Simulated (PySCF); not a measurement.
# One shape, several levels: triplet CH4O2

Wanted: a comparison of 3 runs (U-r2SCAN/def2-TZVP, UB3LYP/def2-TZVP, UM06-L/def2-TZVP) of triplet CH4O2. 

The calculation is run with PySCF 2.14.0.

5 further runs of the same task are left out: 5 set aside as unsound or not needed.

### Step 1. The structure to begin with

CH4O2: 7 atoms, total charge 0, spin state triplet. As SMILES of the parent species, `OCO`. The coordinates come from a PBE0-D4/def2-TZVP relaxation. This is one conformer, not always the lowest. That shape belongs to the parent species and isn't relaxed for this state.

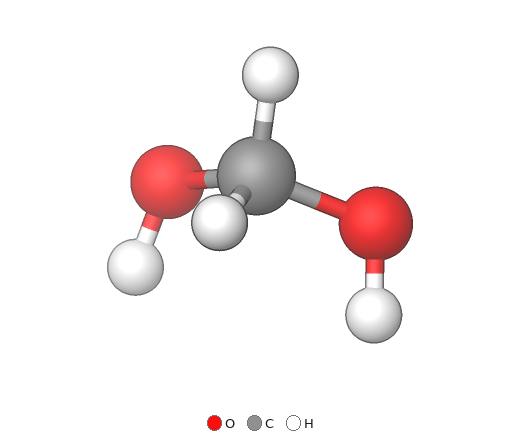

Viewed from a chosen angle; oxygen red, carbon grey, hydrogen white.

### Step 2. A single-point energy at U-r2SCAN/def2-TZVP (run 1)

Input file geometry.xyz:

```xyz
7
CH4O2
O     -1.179670    -0.442480    -0.114040
C     -0.056830     0.262760     0.326010
O      1.123360    -0.484850     0.321120
H     -1.170080    -0.494150    -1.073060
H      0.069750     1.188620    -0.253590
H     -0.249370     0.512030     1.369080
H      1.462850    -0.541920    -0.575520
```

Input file calc.py:

```python
from pyscf import gto, dft

mol = gto.M(
    atom='geometry.xyz',
    max_memory=1860,
    charge=0,
    basis='def2-tzvp',
    spin=2,
    verbose=4,
)

myscf = dft.UKS(mol)
myscf.xc = 'r2scan'
myscf.conv_tol = 1e-10
myscf.grids.level = 5
myscf.kernel()
if not myscf.converged:
    myscf = myscf.newton().run(myscf.mo_coeff, myscf.mo_occ)

energy = myscf.e_tot
print('Final energy', energy)
```

Command:

```
$ OMP_NUM_THREADS=1 python calc.py
```

Output:

```text
PySCF version 2.14.0

[... 65 lines left out ...]
[... the frontier-level lines of each cycle are left out ...]
[... 17 lines left out ...]
[... 17 lines left out ...]
[... 17 lines left out ...]
[... 17 lines left out ...]
[... 17 lines left out ...]
[... 17 lines left out ...]
[... 1 line left out ...]
cycle= 20 E= -190.670567082149  delta_E= -1.04e-10  |g|= 1.86e-05  |ddm|= 0.000482


cycle= 21 E= -190.670567082322  delta_E= -1.73e-10  |g|= 5.05e-06  |ddm|= 0.000375


cycle= 22 E= -190.670567082335  delta_E= -1.35e-11  |g|= 2.77e-07  |ddm|= 9.73e-05


Extra cycle  E= -190.670567082337  delta_E= -1.25e-12  |g|= 6.05e-07  |ddm|= 3.27e-06
converged SCF energy = -190.670567082337  <S^2> = 2.0068371  2S+1 = 3.0045546
Final energy -190.67056708233673
```

Run time: 2.5 min. Hardware: 1 thread of Arm Neoverse V2, shared host; peak memory 0.71 GiB.

### Step 3. The energy at UB3LYP/def2-TZVP (run 2)

Input file run.py:

```python
from pyscf import gto, dft

system = gto.M(
    atom='''
O       -1.179670      -0.442480      -0.114040
C       -0.056830       0.262760       0.326010
O        1.123360      -0.484850       0.321120
H       -1.170080      -0.494150      -1.073060
H        0.069750       1.188620      -0.253590
H       -0.249370       0.512030       1.369080
H        1.462850      -0.541920      -0.575520
''',
    spin=2,
    charge=0,
    verbose=3,
    basis='def2-tzvp',
    max_memory=1860,
)

mf = dft.UKS(system)
mf.xc = 'b3lyp'
mf.grids.level = 5
mf.conv_tol = 1e-10
mf.kernel()
if not mf.converged:
    mf = mf.newton().run(mf.mo_coeff, mf.mo_occ)

e_final = mf.e_tot
print('Final energy', e_final)
```

Command:

```
$ OMP_NUM_THREADS=1 python run.py
```

Output:

```text
WARN: HOMO -0.0154414322347769 >= LUMO -0.368775553446341

WARN: HOMO -0.0767639009651191 >= LUMO -0.229221173127822

WARN: HOMO -0.0682443454307915 >= LUMO -0.298753537646853

WARN: HOMO -0.0689858372001169 >= LUMO -0.298524367144285

WARN: HOMO -0.0687181206108392 >= LUMO -0.291072265221743

WARN: HOMO -0.0689890492572545 >= LUMO -0.290952073935834

WARN: HOMO -0.0694676362580431 >= LUMO -0.291671609597568

WARN: HOMO -0.0690691755714816 >= LUMO -0.290662338058354

WARN: HOMO -0.0691630883534309 >= LUMO -0.290791514892071

WARN: HOMO -0.0691430349805664 >= LUMO -0.290836941129179

WARN: HOMO -0.0691596128302479 >= LUMO -0.29085301900038

WARN: HOMO -0.0691571042963481 >= LUMO -0.290848538997352

WARN: HOMO -0.0691575701058369 >= LUMO -0.290847619475759

WARN: HOMO -0.0691576990190867 >= LUMO -0.290850350199744

WARN: HOMO -0.0691583183167488 >= LUMO -0.290847996245308

WARN: HOMO -0.0691572682707715 >= LUMO -0.290847101119901

WARN: HOMO -0.0691577748029886 >= LUMO -0.290848270584583

WARN: HOMO -0.0691577164261368 >= LUMO -0.290848086018308

WARN: HOMO -0.0691578080900754 >= LUMO -0.290848510900709

WARN: HOMO -0.0691577640015559 >= LUMO -0.29084862880126

WARN: HOMO -0.0691577914535557 >= LUMO -0.290848553879741

converged SCF energy = -190.767351252012  <S^2> = 2.0067477  2S+1 = 3.0044951
Final energy -190.7673512520118
```

It took 56 s on 1 thread of Arm Neoverse V2, shared host; peak memory 0.65 GiB.

### Step 4. A single-point energy at UM06-L/def2-TZVP (run 3)

Input file calc.py:

```python
from pyscf import gto, dft

molecule = gto.M(
    atom=[
    ('O', (-1.179670, -0.442480, -0.114040)),
    ('C', (-0.056830, 0.262760, 0.326010)),
    ('O', (1.123360, -0.484850, 0.321120)),
    ('H', (-1.170080, -0.494150, -1.073060)),
    ('H', (0.069750, 1.188620, -0.253590)),
    ('H', (-0.249370, 0.512030, 1.369080)),
    ('H', (1.462850, -0.541920, -0.575520)),
],
    basis='def2-tzvp',
    verbose=3,
    charge=0,
    max_memory=1860,
    spin=2,
)

ks = dft.UKS(molecule)
ks.xc = 'm06-l'
ks.grids.level = 5
ks.conv_tol = 1e-10
ks.kernel()
if not ks.converged:
    ks = ks.newton().run(ks.mo_coeff, ks.mo_occ)

e_final = ks.e_tot
print('E = %.10f Eh' % e_final)
```

Command:

```
$ OMP_NUM_THREADS=1 python calc.py
```

Output:

```text
WARN: HOMO -0.00380821356024441 >= LUMO -0.368159313527705

WARN: HOMO -0.0446954597111002 >= LUMO -0.18011531505655

WARN: HOMO -0.0376144064043658 >= LUMO -0.302743865818716

WARN: HOMO -0.0433027287946572 >= LUMO -0.311184536011359

WARN: HOMO -0.0428734728215225 >= LUMO -0.315911751214407

WARN: HOMO -0.0424891081933687 >= LUMO -0.313869396913482

WARN: HOMO -0.0428077637031201 >= LUMO -0.30956324072427

WARN: HOMO -0.0437661376401586 >= LUMO -0.310519957993794

WARN: HOMO -0.0434756632235072 >= LUMO -0.309745707022951

WARN: HOMO -0.043526231442943 >= LUMO -0.309662604776278

WARN: HOMO -0.0435014250146324 >= LUMO -0.309639199600517

WARN: HOMO -0.0435158089919128 >= LUMO -0.309577176683345

WARN: HOMO -0.0435170361829336 >= LUMO -0.309624918027074

WARN: HOMO -0.0435086050127573 >= LUMO -0.309608701001161

WARN: HOMO -0.0435182074155804 >= LUMO -0.309618431031163

WARN: HOMO -0.0435136101385325 >= LUMO -0.309619825695374

WARN: HOMO -0.0435094042189625 >= LUMO -0.309606395701977

WARN: HOMO -0.0435150759339749 >= LUMO -0.309626704689642

WARN: HOMO -0.0435121994255674 >= LUMO -0.309622301254479

WARN: HOMO -0.0435118384688735 >= LUMO -0.309621289267671

WARN: HOMO -0.0435118017064688 >= LUMO -0.309621272308941

WARN: HOMO -0.0435118452200598 >= LUMO -0.309621130513009

WARN: HOMO -0.0435118086492174 >= LUMO -0.309621213598657

WARN: HOMO -0.0435118083424371 >= LUMO -0.309621171748107

converged SCF energy = -190.721511521198  <S^2> = 2.0066809  2S+1 = 3.0044507
E = -190.7215115212 Eh
```

Wall time 2.6 min (1 thread of Arm Neoverse V2, shared host); peak memory 0.71 GiB.

### Step 5. Overview of the runs

| run | level | energy (Eh) | dipole moment (D) | HOMO energy (eV) | ⟨S²⟩ | wall time |
| --- | --- | --- | --- | --- | --- | --- |
| 1 | U-r2SCAN/def2-TZVP | -190.670567 | 2.38 | -1.52 | 2.007 | 2.5 min |
| 2 | UB3LYP/def2-TZVP | -190.767351 | 2.21 | -1.88 | 2.007 | 56 s |
| 3 | UM06-L/def2-TZVP | -190.721512 | 2.32 | -1.18 | 2.007 | 2.6 min |

### Step 6. What came out

```
                                 quantity          value
                      run 3: total energy  -190.72151 Eh
                     run 3: dipole moment         2.32 D
run 3: HOMO energy (highest over α and β)       -1.18 eV
                              run 3: ⟨S²⟩          2.007
```

**Reading.** The dipole moment (its size) runs from 2.21 D (UB3LYP/def2-TZVP) to 2.38 D (U-r2SCAN/def2-TZVP). Totals of different functionals can't be ranked against each other. All runs together took 6.1 min, the longest 2.6 min.
